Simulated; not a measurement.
# Ligand exchange: Y(CH3)3 + C2H7AlO → Y(CH3)2(OH) + C3H9Al

Species: Y(CH3)3, singlet; C2H7AlO `C[CH2][AlH][OH]`, singlet; Y(CH3)2(OH), singlet; C3H9Al `C[CH2][AlH][CH3]`, singlet. The partners trade CH3 for OH: Y–CH3 and Al–OH bonds give way to Y–OH and Al–CH3.

Shapes, held fixed at every level: PBE0-D4/def2-TZVP. Flexible molecules stand in one conformer, not always the lowest. Programs: an electronic-structure code. Electronic energies: no zero-point or thermal term.

```
                level                    kind  ΔE (kJ/mol)  less CCSD(T)/def2-TZVPP
    PBE-D4/def2-TZVPP                     GGA        -57.2                     -0.3
  BHLYP-D4/def2-TZVPP           global hybrid        -57.6                     -0.7
   PBE0-D4/def2-TZVPP           global hybrid        -57.9                     -1.0
r2SCAN0-D4/def2-TZVPP           global hybrid        -55.2                     +1.7
   wB97M-V/def2-TZVPP  range-separated hybrid        -60.3                     -3.4
      CCSD/def2-TZVPP   coupled cluster or CI        -56.5                     +0.4
   CCSD(T)/def2-TZVPP   coupled cluster or CI        -56.9                      0.0
```

The highest level, CCSD(T)/def2-TZVPP, gives ΔE = -56.9 kJ/mol; the levels span -60.3 to -55.2. The column of differences is taken from that level and isn't an error. No measured value is set beside it here. For atoms past krypton def2 sets carry core potentials with scalar relativity. Outer-core shells of Y are correlated in most correlated rows, in sets that cover them unevenly.

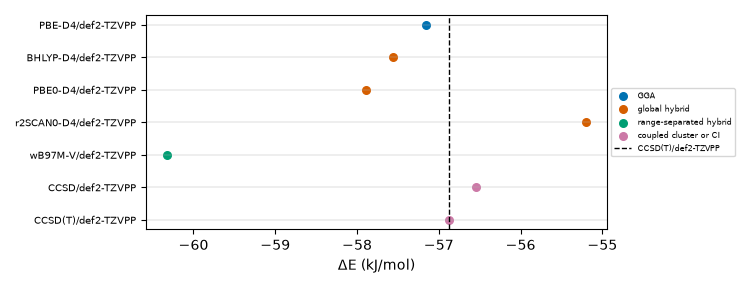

The values of the table, level by level.

Cost: 27 timed runs behind this (inputs of 11 to 13 atoms) took 1.9 s to 2.8 min of wall time each (median 3 s), on 2 to 4 threads of various Arm Neoverse and Intel Xeon processors (where recorded). For example: PBE-D4/def2-TZVPP single point (4 runs), 2 to 2.6 s each; PBE0-D4/def2-TZVP vibrational analysis (3 runs), 1.8 to 2 min each. This isn't a like-for-like benchmark. Some hosts were shared with other jobs. The program was a development build.
